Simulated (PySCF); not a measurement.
**NMR shielding calculation of BSi₃H₉O₂**

The run: NMR shielding calculation of BSi₃H₉O₂, SMILES OB(O)[SiH]([SiH3])[SiH3]. Method and program: GIAO LDA/pcSseg-1 NMR shielding, non-relativistic, gas phase (PySCF 2.14.0).

The geometry comes from this level: GFN2-xTB. Figures and captions count atoms from 1; the log counts them from 0 in places.

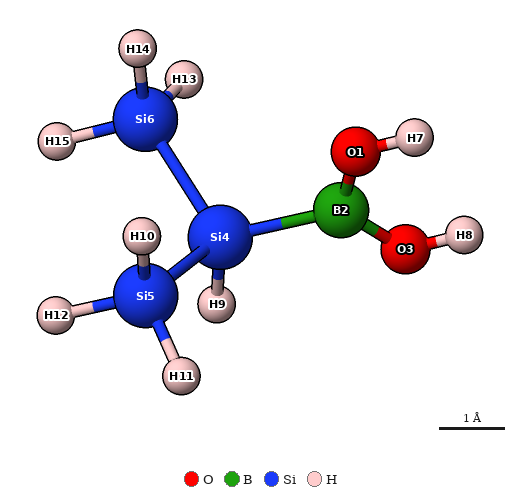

Fig. 1: The structure as given in the input (ball-and-stick view, seen at a tilt; atoms are numbered from 1 in the order of the input). Bond lengths as drawn: B–O 1.35 to 1.36 Å, B–Si 1.96 Å, H–O 0.96 Å, H–Si 1.47 to 1.48 Å and Si–Si 2.33 Å.

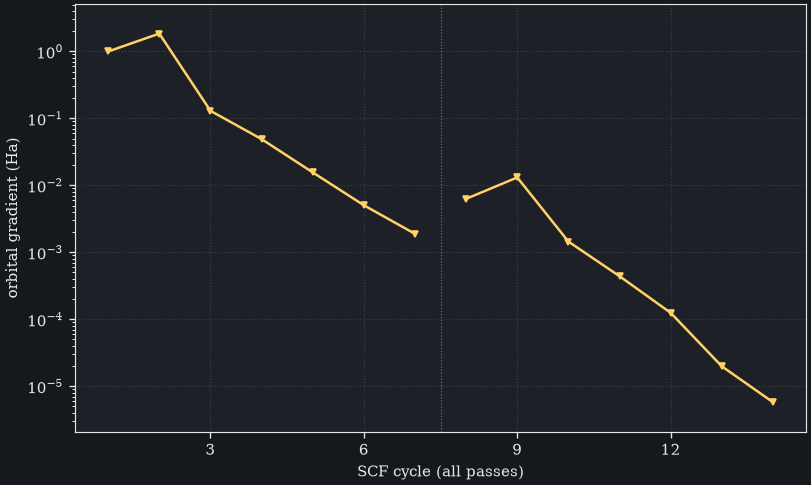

Fig. 2: Convergence of the self-consistent field: orbital gradient against the SCF cycle. The dotted line marks the change from a coarse to the final integration grid. The first 7 cycles use a coarse grid, the final grid takes over at cycle 8, and the field converges after 14 cycles in all.

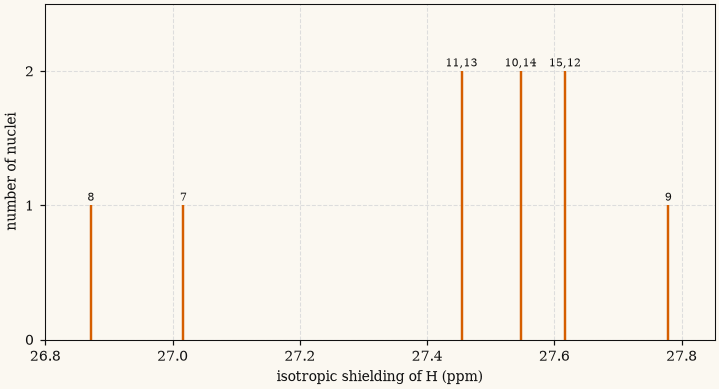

Fig. 3: Isotropic shieldings of the hydrogen nuclei in this fixed geometry, labelled by atom number; shielding grows to the right, so chemical shift grows to the left. The least shielded is H8 (26.9 ppm), the most shielded H9 (27.8 ppm).

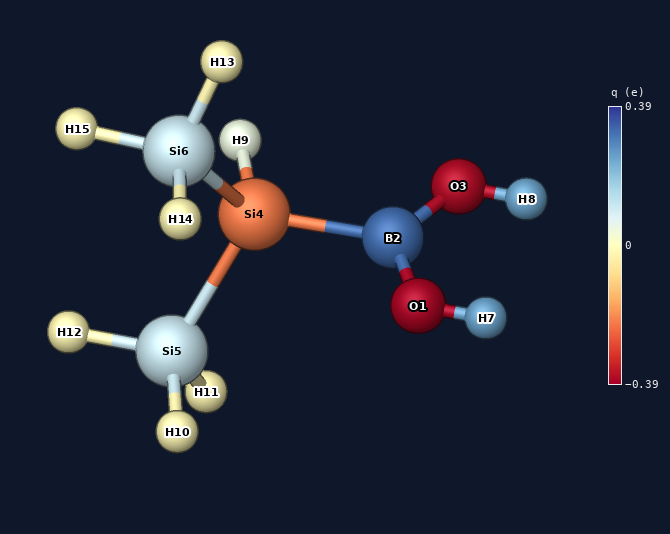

Fig. 4: Mulliken charges, as the colour of each atom (ball-and-stick view, seen at a tilt; atoms are numbered from 1 in the order of the input; Mulliken charges depend strongly on the basis). By element: O −0.38 to −0.37, B +0.32, Si −0.22 to +0.11 and H −0.02 to +0.24 e.

The input that produced these results follows, with the program's output.

The input:
```
{"job": {"kind": "nmr", "xc": "LDA", "basis": "pcSseg-1", "pop": true}, "charge": 0, "multiplicity": 1}
O      1.527269    -0.647940     1.641101
B      1.380889    -0.941377     0.323674
O      2.226146    -1.761646    -0.342237
Si    -0.130738    -0.118625    -0.618888
Si    -2.195732    -0.723070     0.277705
Si     0.042861     2.202977    -0.744372
H      2.262597    -1.041501     2.117636
H      2.959984    -2.153374     0.139390
H     -0.160227    -0.584704    -2.027848
H     -2.343340    -0.309650     1.677489
H     -2.488193    -2.163117     0.275635
H     -3.309046    -0.099812    -0.442653
H      1.279792     2.707805    -1.356215
H     -0.008828     2.840388     0.575970
H     -1.047849     2.801635    -1.518301
```

The first line tells a small driver script what to run in PySCF; the rest is the geometry in Å.

Launched with:
```bash
OMP_NUM_THREADS=1 python <driver script> task.json out
```

The program's output:
```
coarse grid: 13712 points
cycle   1  E = -1044.1576452395  dE =  3.745e-01  |g| = 9.975e-01  |ddm| = 3.444e+00
cycle   2  E = -1043.7051268116  dE =  4.525e-01  |g| = 1.845e+00  |ddm| = 2.266e+00
cycle   3  E = -1044.3315981270  dE = -6.265e-01  |g| = 1.296e-01  |ddm| = 1.675e+00
cycle   4  E = -1044.3350590702  dE = -3.461e-03  |g| = 4.902e-02  |ddm| = 1.638e-01
cycle   5  E = -1044.3356671855  dE = -6.081e-04  |g| = 1.561e-02  |ddm| = 8.820e-02
cycle   6  E = -1044.3357483382  dE = -8.115e-05  |g| = 5.044e-03  |ddm| = 3.623e-02
cycle   7  E = -1044.3357550999  dE = -6.762e-06  |g| = 1.888e-03  |ddm| = 7.602e-03
final grid: 117752 points
cycle   8  E = -1044.3649654598  dE = -2.953e-05  |g| = 6.291e-03  |ddm| = 1.836e-02
cycle   9  E = -1044.3649424920  dE =  2.297e-05  |g| = 1.312e-02  |ddm| = 1.309e-02
cycle  10  E = -1044.3649723475  dE = -2.986e-05  |g| = 1.447e-03  |ddm| = 8.686e-03
cycle  11  E = -1044.3649727486  dE = -4.011e-07  |g| = 4.401e-04  |ddm| = 1.474e-03
cycle  12  E = -1044.3649727816  dE = -3.299e-08  |g| = 1.249e-04  |ddm| = 3.820e-04
cycle  13  E = -1044.3649727856  dE = -3.935e-09  |g| = 1.986e-05  |ddm| = 1.589e-04
cycle  14  E = -1044.3649727857  dE = -1.232e-10  |g| = 5.786e-06  |ddm| = 4.194e-05
converged SCF energy = -1044.3649727857

GIAO shielding tensors (ppm)
atom      isotropic    diamagn.    paramagn.     s11        s22        s33       span
  0 O      174.866     387.558    -212.692     69.004    216.108    239.485    170.481
  1 B       61.698     200.039    -138.340     41.275     56.601     87.220     45.945
  2 O      173.590     383.864    -210.274     72.678    215.508    232.585    159.907
  3 Si     473.141     883.794    -410.653    446.894    480.673    491.856     44.962
  4 Si     443.011     881.345    -438.334    426.798    431.656    470.578     43.780
  5 Si     442.823     881.351    -438.529    425.712    432.123    470.633     44.920
  6 H       27.017      30.354      -3.337     21.314     22.849     36.887     15.573
  7 H       26.872      29.378      -2.507     21.261     22.657     36.696     15.435
  8 H       27.779      29.336      -1.557     24.475     24.973     33.890      9.415
  9 H       27.545      28.625      -1.079     24.129     25.521     32.986      8.857
 10 H       27.453      28.216      -0.763     23.805     25.158     33.397      9.593
 11 H       27.624      28.471      -0.847     23.850     25.487     33.536      9.686
 12 H       27.455      28.239      -0.785     23.773     25.214     33.377      9.604
 13 H       27.548      28.644      -1.096     24.133     25.529     32.984      8.851
 14 H       27.609      28.457      -0.848     23.875     25.391     33.560      9.685
```

Results in brief:

| quantity | value |
| --- | --- |
| outcome | converged |
| total energy | −1044.364973 hartree |
| HOMO | −7.04 eV |
| LUMO | −1.47 eV |
| dipole moment | 3.97 D |
| isotropic shielding, O | 173.6 to 174.9 ppm |
| isotropic shielding, B | 61.7 ppm |
| isotropic shielding, Si | 442.8 to 473.1 ppm |
| isotropic shielding, H | 26.9 to 27.8 ppm |
| hardware | 1 CPU thread, shared host |
| wall time | 40 s |
| peak memory | 0.62 GiB |

Notes:

Settings chosen away from the usual ones: LDA/pcSseg-1.

Hardware: one thread of Intel Xeon Platinum 8259CL. The machine was shared with other jobs.
